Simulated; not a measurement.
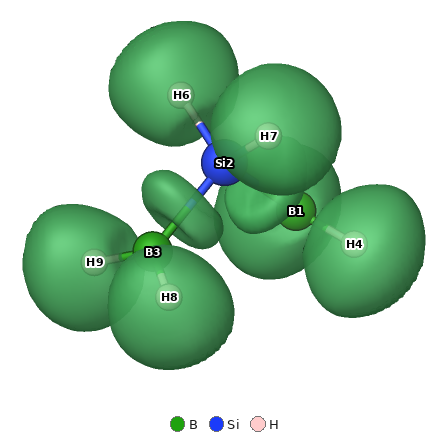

The picture shows: B$_{2}$H$_{6}$Si. Isosurface of the ELF at 0.8 (green), seen at an oblique angle. Only the valence region is drawn (cores and ρ < 0.01 e/Å³ removed).

The calculation used an electronic-structure code, RKS B3LYP-D4/cc-pVDZ.

Input

```
crystal:
  periodic: [false, false, false]
  atoms:
    - { symbol: B, position_ang: [-1.0466, 0.4566, -1.098] }
    - { symbol: Si, position_ang: [0.4616, 0.4808, 0.0409] }
    - { symbol: B, position_ang: [0.3614, -1.0711, 1.1826] }
    - { symbol: H, position_ang: [-1.321, -0.497, -1.6486] }
    - { symbol: H, position_ang: [-1.3368, 1.4938, -1.7072] }
    - { symbol: H, position_ang: [0.4825, 1.7191, 0.8614] }
    - { symbol: H, position_ang: [1.7083, 0.4294, -0.7786] }
    - { symbol: H, position_ang: [0.4065, -2.1383, 0.7189] }
    - { symbol: H, position_ang: [0.3725, -0.9196, 2.4114] }
basis:
  gaussian: { orbitals: cc-pVDZ }
hamiltonian:
  xc: b3lyp
  dispersion: d4
relax:
  f_tol: 0.02
  max_steps: 40
scf:
  lower_state_search: "off"
output:
  orbitals: {}
```

Command:

```sh
dft run input.yaml --threads 1 --pin off --max-ram 2048MiB --backend cpu --events-out ev --progress --plain --runs-dir out
```

The fields are those of the relaxed geometry.

### What do the ELF domains correspond to?

The surface consists of two regions between bonded B–Si atoms (shared pairs) and six regions around hydrogen nuclei.

Values along some short contacts:
Si–B (2.02 Å): the ELF peaks at about 1 between the atoms, as expected for a covalent bond. B–H (1.21 Å): the ELF climbs to about 1 towards the hydrogen, as it does in any bond to H (a covalent bond by its length).

Time and hardware: the B3LYP-D4/cc-pVDZ relaxation behind this (9 atoms in its input) needed 33 s of wall time on one thread of Arm Neoverse V1, with a peak memory of 0.12 GiB. The host was shared, and the program was a development build.
